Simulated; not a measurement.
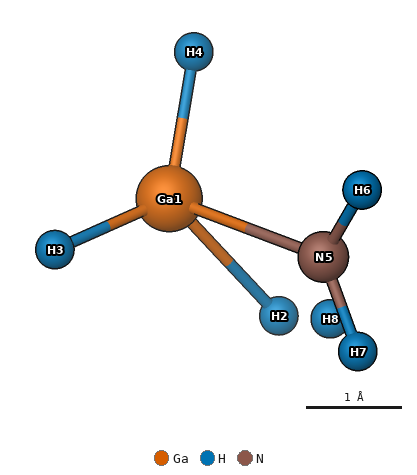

**Figure 1.** The input geometry (ball-and-stick view, seen at a tilt; atoms are numbered from 1 in the order of the input). Sticks mark near contacts.

GaNH6: geometry relaxation

The run: geometry relaxation of GaNH6. Method and program: RHF/def2-TZVP.

The input holds or restrains some coordinates. It belongs to a series of runs on one base structure; here: pulled along the bonds that form and break, towards end B. Figures and captions count atoms from 1; the log counts them from 0 in places.

The program's output:
```
The last accepted step is kept in [file] (removed where the run ends without a failure and the disk answers)
Engine: dft, x86_64-unknown-linux-gnu
Functional definition: HF
  exchange = exact_x
  correlation = 0
928 factors; their error is unknown
mean field evaluation 1: about -53902.9134 eV, gradient 3.9e1 eV
mean field evaluation 2: about -53904.6998 eV, gradient 2.9e1 eV
mean field evaluation 4: about -53906.4151 eV, gradient 5.1e-1 eV
mean field evaluation 8: about -53907.2320 eV, gradient 5.0e-1 eV
mean field -53907.23215918 eV, -1981.0542422157 hartree, gradient 1.8e-5 eV, S^2 0.000000; 0 other end points of the search recorded, 0 dependent functions left out
the calculation of the forces begins
reference -53907.23215918 eV, -1981.0542422157 hartree; 22, 22 occupied and 93, 93 virtual orbitals, 928 factors
relax step   1: F+E_penalty+E_count = -53907.23215918 eV  Δ(F+E_penalty+E_count) = +0.000e0 eV  max|allowed force component| = 3.771e0 eV/Å  E_restraint = 21.31663084 eV  max|allowed force component, restraints' pulls added| = 2.743e1 eV/Å  Δτ_max = 0.0000 Å  (34 SCF iters, accepted)
  distance Ga 0 - N 4 = 2.2300 Å
  distance H 7 - H 1 = 1.0343 Å
  distance Ga 0 - H 1 = 1.9200 Å
  distance H 7 - N 4 = 1.5755 Å
these checks for a lower state are left out or cut short: starts, cluster_reference, orbital_swaps, neighbouring_geometries, increment
928 factors; their error is unknown
mean field evaluation 16: about -53907.5690 eV, gradient 9.9e-1 eV
mean field -53908.38763829 eV, -1981.0967052895 hartree, gradient 1.3e-5 eV, S^2 0.000000; 0 other end points of the search recorded, 0 dependent functions left out
the calculation of the forces begins
reference -53908.38763829 eV, -1981.0967052895 hartree; 22, 22 occupied and 93, 93 virtual orbitals, 928 factors
relax step   2: F+E_penalty+E_count = -53908.38763829 eV  Δ(F+E_penalty+E_count) = -1.155e0 eV  max|allowed force component| = 4.625e0 eV/Å  E_restraint = 7.91898823 eV  max|allowed force component, restraints' pulls added| = 1.603e1 eV/Å  Δτ_max = 0.1949 Å  (36 SCF iters, accepted)
  distance Ga 0 - N 4 = 2.1462 Å
  distance H 7 - H 1 = 0.8219 Å
  distance Ga 0 - H 1 = 2.2523 Å
  distance H 7 - N 4 = 1.8276 Å
these checks for a lower state are left out or cut short: starts, cluster_reference, orbital_swaps, neighbouring_geometries, increment
928 factors; their error is unknown
mean field -53909.32475290 eV, -1981.1311436163 hartree, gradient 2.0e-5 eV, S^2 0.000000; 0 other end points of the search recorded, 0 dependent functions left out
the calculation of the forces begins
reference -53909.32475290 eV, -1981.1311436163 hartree; 22, 22 occupied and 93, 93 virtual orbitals, 928 factors
relax step   3: F+E_penalty+E_count = -53909.32475290 eV  Δ(F+E_penalty+E_count) = -9.371e-1 eV  max|allowed force component| = 3.969e0 eV/Å  E_restraint = 1.55023350 eV  max|allowed force component, restraints' pulls added| = 8.192e0 eV/Å  Δτ_max = 0.1949 Å  (35 SCF iters, accepted)
  distance Ga 0 - N 4 = 2.0287 Å
  distance H 7 - H 1 = 0.6900 Å
  distance Ga 0 - H 1 = 2.5193 Å
  distance H 7 - N 4 = 2.0873 Å
these checks for a lower state are left out or cut short: starts, cluster_reference, orbital_swaps, neighbouring_geometries, increment
928 factors; their error is unknown
mean field evaluation 32: about -53910.1200 eV, gradient 5.2e-1 eV
mean field -53910.12018781 eV, -1981.1603753101 hartree, gradient 2.3e-5 eV, S^2 0.000000; 0 other end points of the search recorded, 0 dependent functions left out
the calculation of the forces begins
reference -53910.12018781 eV, -1981.1603753101 hartree; 22, 22 occupied and 93, 93 virtual orbitals, 928 factors
relax step   4: F+E_penalty+E_count = -53910.12018781 eV  Δ(F+E_penalty+E_count) = -7.954e-1 eV  max|allowed force component| = 2.539e0 eV/Å  E_restraint = 0.03264011 eV  max|allowed force component, restraints' pulls added| = 2.018e0 eV/Å  Δτ_max = 0.1947 Å  (35 SCF iters, accepted)
  distance Ga 0 - N 4 = 1.9065 Å
  distance H 7 - H 1 = 0.6827 Å
  distance Ga 0 - H 1 = 2.7425 Å
  distance H 7 - N 4 = 2.2412 Å
these checks for a lower state are left out or cut short: starts, cluster_reference, orbital_swaps, neighbouring_geometries, increment
928 factors; their error is unknown
mean field -53910.33224712 eV, -1981.1681683459 hartree, gradient 2.3e-5 eV, S^2 0.000000; 0 other end points of the search recorded, 0 dependent functions left out
the calculation of the forces begins
reference -53910.33224712 eV, -1981.1681683459 hartree; 22, 22 occupied and 93, 93 virtual orbitals, 928 factors
relax step   5: F+E_penalty+E_count = -53910.33224712 eV  Δ(F+E_penalty+E_count) = -2.121e-1 eV  max|allowed force component| = 1.716e0 eV/Å  E_restraint = 0.03541793 eV  max|allowed force component, restraints' pulls added| = 1.516e0 eV/Å  Δτ_max = 0.2000 Å  (35 SCF iters, accepted)
  distance Ga 0 - N 4 = 1.9012 Å
  distance H 7 - H 1 = 0.6976 Å
  distance Ga 0 - H 1 = 2.7592 Å
  distance H 7 - N 4 = 2.2593 Å
these checks for a lower state are left out or cut short: starts, cluster_reference, orbital_swaps, neighbouring_geometries, increment
928 factors; their error is unknown
mean field -53910.49230663 eV, -1981.1740504244 hartree, gradient 2.3e-5 eV, S^2 0.000000; 0 other end points of the search recorded, 0 dependent functions left out
the calculation of the forces begins
reference -53910.49230663 eV, -1981.1740504244 hartree; 22, 22 occupied and 93, 93 virtual orbitals, 928 factors
relax step   6: F+E_penalty+E_count = -53910.49230663 eV  Δ(F+E_penalty+E_count) = -1.601e-1 eV  max|allowed force component| = 1.398e0 eV/Å  E_restraint = 0.06210199 eV  max|allowed force component, restraints' pulls added| = 1.114e0 eV/Å  Δτ_max = 0.1948 Å  (35 SCF iters, accepted)
  distance Ga 0 - N 4 = 1.8904 Å
  distance H 7 - H 1 = 0.7064 Å
  distance Ga 0 - H 1 = 2.7758 Å
  distance H 7 - N 4 = 2.2797 Å
these checks for a lower state are left out or cut short: starts, cluster_reference, orbital_swaps, neighbouring_geometries, increment
928 factors; their error is unknown
mean field -53910.57901637 eV, -1981.1772369488 hartree, gradient 2.3e-5 eV, S^2 0.000000; 0 other end points of the search recorded, 0 dependent functions left out
the calculation of the forces begins
reference -53910.57901637 eV, -1981.1772369488 hartree; 22, 22 occupied and 93, 93 virtual orbitals, 928 factors
relax step   7: F+E_penalty+E_count = -53910.57901637 eV  Δ(F+E_penalty+E_count) = -8.671e-2 eV  max|allowed force component| = 1.390e0 eV/Å  E_restraint = 0.06514910 eV  max|allowed force component, restraints' pulls added| = 3.323e-1 eV/Å  Δτ_max = 0.1991 Å  (34 SCF iters, accepted)
  distance Ga 0 - N 4 = 1.8871 Å
  distance H 7 - H 1 = 0.7066 Å
  distance Ga 0 - H 1 = 2.7779 Å
  distance H 7 - N 4 = 2.2763 Å
these checks for a lower state are left out or cut short: starts, cluster_reference, orbital_swaps, neighbouring_geometries, increment
928 factors; their error is unknown
mean field -53910.61052784 eV, -1981.1783949740 hartree, gradient 2.4e-5 eV, S^2 0.000000; 0 other end points of the search recorded, 0 dependent functions left out
the calculation of the forces begins
reference -53910.61052784 eV, -1981.1783949740 hartree; 22, 22 occupied and 93, 93 virtual orbitals, 928 factors
relax step   8: F+E_penalty+E_count = -53910.61052784 eV  Δ(F+E_penalty+E_count) = -3.151e-2 eV  max|allowed force component| = 1.411e0 eV/Å  E_restraint = 0.06933285 eV  max|allowed force component, restraints' pulls added| = 4.799e-1 eV/Å  Δτ_max = 0.1998 Å  (34 SCF iters, accepted)
  distance Ga 0 - N 4 = 1.8852 Å
  distance H 7 - H 1 = 0.7069 Å
  distance Ga 0 - H 1 = 2.7739 Å
  distance H 7 - N 4 = 2.2800 Å
these checks for a lower state are left out or cut short: starts, cluster_reference, orbital_swaps, neighbouring_geometries, increment
928 factors; their error is unknown
mean field evaluation 64: about -53909.7396 eV, gradient 4.8e0 eV
mean field -53910.61401480 eV, -1981.1785231171 hartree, gradient 1.5e-5 eV, S^2 0.000000; 0 other end points of the search recorded, 0 dependent functions left out
the calculation of the forces begins
reference -53910.61401480 eV, -1981.1785231171 hartree; 22, 22 occupied and 93, 93 virtual orbitals, 928 factors
relax step   9: F+E_penalty+E_count = -53910.61401480 eV  Δ(F+E_penalty+E_count) = -3.487e-3 eV  max|allowed force component| = 1.429e0 eV/Å  E_restraint = 0.06206405 eV  max|allowed force component, restraints' pulls added| = 1.056e-1 eV/Å  Δτ_max = 0.0954 Å  (28 SCF iters, accepted)
```

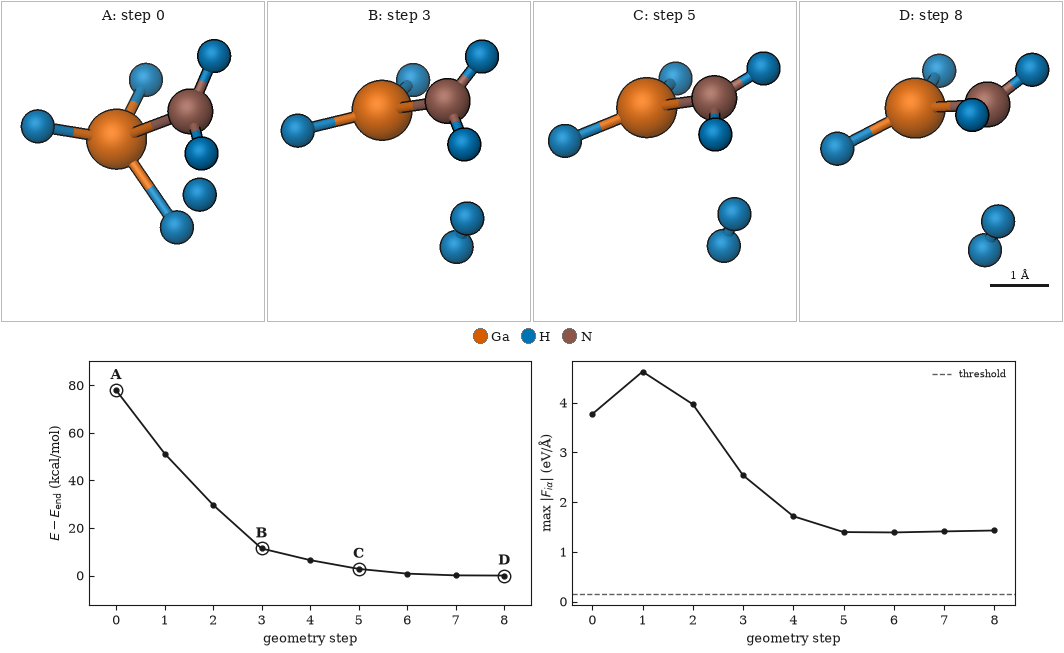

**Figure 2.** Frames of the restrained relaxation (ball-and-stick view, seen at a tilt) above the curves, on which the letters mark them (the first geometry is step 0 here and step 1 in the log).

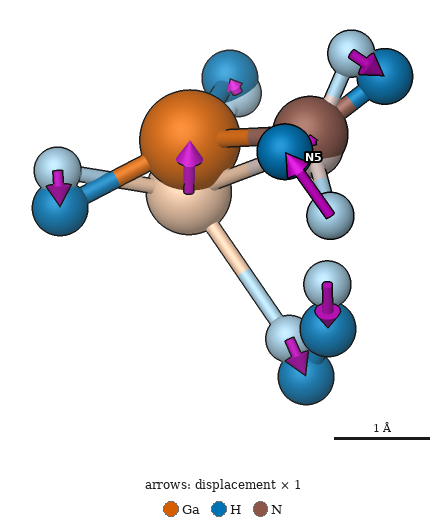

**Figure 3.** Start (faint) and end (solid) with the displacements as pink arrows, at true length (ball-and-stick view, seen at a tilt). The two geometries are laid on each other by the best rigid fit. After 8 geometry steps the energy has fallen by 78.0 kcal/mol. The largest force component goes from 3.8 to 1.4 eV/Å. The largest move after the best rigid fit is that of H7, 0.85 Å. By element the largest moves are H 0.85 Å, Ga 0.65 Å, N 0.12 Å. Among the contacts that change: Ga1–H2 1.920 → 2.774 Å, Ga1–N5 2.230 → 1.889 Å, H2–H8 1.034 → 0.707 Å, N5–H6 1.060 → 0.994 Å. New bonds form: H2–H8 (1.03 → 0.71 Å). Among the angles that change: H3–Ga1–N5 97.0° → 117.8°, H4–Ga1–N5 101.2° → 116.9°, H6–N5–H7 120.0° → 111.5°. (Atoms are counted from 1 in the order of the input.)

```
  distance Ga 0 - N 4 = 1.8891 Å
  distance H 7 - H 1 = 0.7074 Å
  distance Ga 0 - H 1 = 2.7736 Å
  distance H 7 - N 4 = 2.2746 Å
928 factors; their error is unknown
mean field -53910.61401480 eV, -1981.1785231171 hartree, gradient 2.4e-5 eV, S^2 0.000000; 1 other end points of the search recorded, 0 dependent functions left out
the calculation of the forces begins
reference -53910.61401480 eV, -1981.1785231171 hartree; 22, 22 occupied and 93, 93 virtual orbitals, 928 factors
Total energy: -53910.61401480 eV, -1981.1785231171 hartree
Atom 0 at     0.057792    -0.538029    -0.347406 Å, force    -0.005452    -1.090465     0.468415 eV/Å
Atom 1 at    -0.031455     0.152401     2.337396 Å, force     0.026884     1.429200     0.504698 eV/Å
Atom 2 at     1.409362     0.247124    -0.466631 Å, force     0.019488     0.000928    -0.015305 eV/Å
Atom 3 at    -1.321715    -0.067090    -0.930948 Å, force     0.000301     0.020416     0.025180 eV/Å
Atom 4 at     0.073290    -2.178975     0.588510 Å, force     0.066100     0.852807    -0.917219 eV/Å
Atom 5 at    -0.685647    -2.816775     0.521922 Å, force     0.002799    -0.095905    -0.006644 eV/Å
Atom 6 at     0.927481    -2.648190     0.788806 Å, force    -0.035946    -0.067859     0.010969 eV/Å
Atom 7 at    -0.059707    -0.528565     2.148051 Å, force    -0.074174    -1.049122    -0.070095 eV/Å
Dipole moment:     0.027255    -0.132177    -0.063726 e Å
```

Trajectory as extended XYZ (Å, eV, eV/Å), 9 frames, from step=1 to step=9:
```
8
Properties=species:S:1:pos:R:3:forces:R:3 step=1 energy=-53907.23216
Ga    0.0000    0.0000    0.0000    0.4919  -3.7709  -0.0210
H     0.0000    0.0000    1.9200    0.3328  -1.1721   0.1022
H     1.3596    0.0000   -0.7850    0.2102   0.9750   0.4101
H    -1.3596    0.0000   -0.7850   -0.2455   0.6487   0.6002
N     0.0932   -2.1142    0.7032    0.1845   0.7930   0.7872
H    -0.4251   -2.8722    0.1737    1.2736   1.4004   2.2227
H     0.6559   -2.3611    1.5669   -0.8239  -0.9976  -2.5959
H     0.0454   -1.0306    1.8459   -1.4235   2.1234  -1.5053
8
Properties=species:S:1:pos:R:3:forces:R:3 step=2 energy=-53908.38764
Ga    0.0077   -0.1156   -0.1457    0.2040  -4.6247   0.4387
H     0.0060   -0.0581    2.1059    0.1829  -1.0480   0.1039
H     1.3735    0.0108   -0.7891    0.8816   1.1055   0.0951
H    -1.3719    0.0066   -0.7856   -0.7257   0.7524   0.2152
N     0.1160   -2.1206    0.6122    0.6330   1.0011   0.9628
H    -0.4236   -2.8726    0.1845    0.7691   0.5394   0.9475
H     0.6399   -2.3670    1.5238   -1.4904  -0.0701  -3.0417
H     0.0218   -0.8616    1.9336   -0.4545   2.3443   0.2785
8
Properties=species:S:1:pos:R:3:forces:R:3 step=3 energy=-53909.32475
Ga    0.0123   -0.2665   -0.2688    0.1170  -3.9689   0.6117
H     0.0040   -0.0667    2.2425    0.0323   2.4770   0.9226
H     1.3954    0.0328   -0.7894    0.8749   1.0268  -0.0123
H    -1.3897    0.0221   -0.7845   -0.6715   0.6219  -0.0100
N     0.1383   -2.1310    0.5208    1.3591   1.4102   1.8057
H    -0.4188   -2.8766    0.1827   -0.1593  -0.2652   0.2183
H     0.6087   -2.3583    1.4695   -1.4289   0.3260  -3.2194
H     0.0190   -0.7339    2.0669   -0.1236  -1.6278  -0.3164
8
Properties=species:S:1:pos:R:3:forces:R:3 step=4 energy=-53910.12019
Ga    0.0213   -0.4410   -0.3547    0.3057  -1.4826   0.0942
H     0.0066   -0.0175    2.3548    0.0528   2.5389   0.9589
H     1.4480    0.0992   -0.7844   -0.3156   0.3811   0.2064
H    -1.4262    0.0514   -0.7871    0.3222   0.0396   0.0706
N     0.1576   -2.1518    0.4755    0.6084   0.5144   0.8241
H    -0.4386   -2.8912    0.1987   -0.2826  -0.2254   0.1333
H     0.5958   -2.3591    1.3885   -0.5760   0.2384  -1.8117
H     0.0048   -0.6682    2.1484   -0.1149  -2.0043  -0.4759
8
Properties=species:S:1:pos:R:3:forces:R:3 step=5 energy=-53910.33225
Ga    0.0519   -0.4918   -0.3531    0.2677  -1.1919   0.2016
H    -0.0388    0.0060    2.3593    0.0042   1.7159   0.9366
H     1.4405    0.1821   -0.6974   -0.2156   0.1209   0.1695
H    -1.3803    0.0491   -0.7545    0.1926  -0.0799  -0.0104
N     0.1730   -2.2118    0.4478   -0.0472  -0.0289   0.2844
H    -0.5849   -2.8756    0.3342    0.6511   0.5671   0.3492
H     0.7392   -2.4311    1.2804   -0.7786   0.2007  -1.5163
H    -0.0312   -0.6052    2.0231   -0.0742  -1.3038  -0.4146
8
Properties=species:S:1:pos:R:3:forces:R:3 step=6 energy=-53910.49231
Ga    0.0722   -0.5120   -0.3837    0.1802  -1.1168   0.3809
H    -0.0464    0.0174    2.3386    0.0663   1.3977   0.6729
H     1.4386    0.2260   -0.6489   -0.1007   0.0137   0.0969
H    -1.3473    0.0231   -0.8058    0.0729  -0.0711  -0.0496
N     0.1524   -2.2098    0.4438    0.0700   0.0721   0.0481
H    -0.6670   -2.8036    0.4851    0.7634   0.4550   0.1367
H     0.8582   -2.4823    1.1348   -0.9225   0.2310  -1.1142
H    -0.0913   -0.6367    2.0757   -0.1295  -0.9816  -0.1718
8
Properties=species:S:1:pos:R:3:forces:R:3 step=7 energy=-53910.57902
Ga    0.0541   -0.5127   -0.3816    0.1797  -1.2269   0.4265
H     0.0400    0.0379    2.3412    0.1501   1.3900   0.6668
H     1.3965    0.3072   -0.4721   -0.0969  -0.0784   0.0067
H    -1.3288   -0.0766   -0.9703   -0.0530   0.0506  -0.0159
N     0.0975   -2.1996    0.4633    0.1698   0.6743  -0.5936
H    -0.7125   -2.7628    0.6078    0.1484   0.0608  -0.0814
H     0.8882   -2.5582    0.9637   -0.3023   0.1109  -0.2708
H    -0.0655   -0.6132    2.0877   -0.1958  -0.9814  -0.1383
8
Properties=species:S:1:pos:R:3:forces:R:3 step=8 energy=-53910.61053
Ga    0.0428   -0.5424   -0.3542    0.0454  -1.0671   0.5828
H     0.0049    0.1661    2.3273    0.0480   1.4111   0.5226
H     1.3928    0.2448   -0.4228    0.0589   0.0392  -0.0675
H    -1.3342   -0.0590   -0.9124   -0.0746   0.0252  -0.0807
N     0.0545   -2.1845    0.5717   -0.4454   0.2490  -0.9250
H    -0.6657   -2.8772    0.4508    0.3616   0.4280   0.0621
H     0.8988   -2.6186    0.8652    0.1029  -0.0251  -0.0217
H    -0.0244   -0.5072    2.1141   -0.0968  -1.0604  -0.0727
8
Properties=species:S:1:pos:R:3:forces:R:3 step=9 energy=-53910.61401
Ga    0.0578   -0.5380   -0.3474   -0.0055  -1.0905   0.4684
H    -0.0315    0.1524    2.3374    0.0269   1.4292   0.5047
H     1.4094    0.2471   -0.4666    0.0195   0.0009  -0.0153
H    -1.3217   -0.0671   -0.9309    0.0003   0.0204   0.0252
N     0.0733   -2.1790    0.5885    0.0661   0.8528  -0.9172
H    -0.6856   -2.8168    0.5219    0.0028  -0.0959  -0.0066
H     0.9275   -2.6482    0.7888   -0.0359  -0.0679   0.0110
H    -0.0597   -0.5286    2.1481   -0.0742  -1.0491  -0.0701
```

The run was set up as follows.

Input file:
```yaml
crystal:
  periodic: [false, false, false]
  atoms:
    - { symbol: Ga, position_ang: [0.0, 0.0, 0.0] }
    - { symbol: H, position_ang: [0.0, 0.0, 1.92] }
    - { symbol: H, position_ang: [1.3596, 0.0, -0.785] }
    - { symbol: H, position_ang: [-1.3596, 0.0, -0.785] }
    - { symbol: "N", position_ang: [0.0932, -2.1142, 0.7032] }
    - { symbol: H, position_ang: [-0.4251, -2.8722, 0.1737] }
    - { symbol: H, position_ang: [0.6559, -2.3611, 1.5669] }
    - { symbol: H, position_ang: [0.0454, -1.0306, 1.8459] }
basis:
  gaussian: { orbitals: def2-TZVP }
hamiltonian:
  xc: hf
relax:
  f_tol: 0.15
  max_steps: 25
  restrain:
    - { distance: [0, 4], at: 1.93, k: 30.0 }
    - { distance: [7, 1], at: 0.66, k: 30.0 }
    - { distance: [0, 1], at: 2.77, k: 30.0 }
    - { distance: [7, 4], at: 2.26, k: 30.0 }
```

Launched with:
```bash
dft run input.yaml --threads 2 --pin off --max-ram 3072MiB --backend cpu --events-out ev --progress --plain --runs-dir out
```

Results in brief:

```tsv
quantity	value
outcome	converged under the restraints of the input
total energy	−53910.6140 eV
mean-field energy	−53910.6140 eV
largest force (length of the vector) at the end, held atoms and coordinates included	1.516 eV/Å
hardware	2 threads of Intel Xeon (Granite Rapids), 32 GiB of memory available, shared host
wall time	5 s (CPU time 9.3 s)
peak memory	0.22 GiB
```
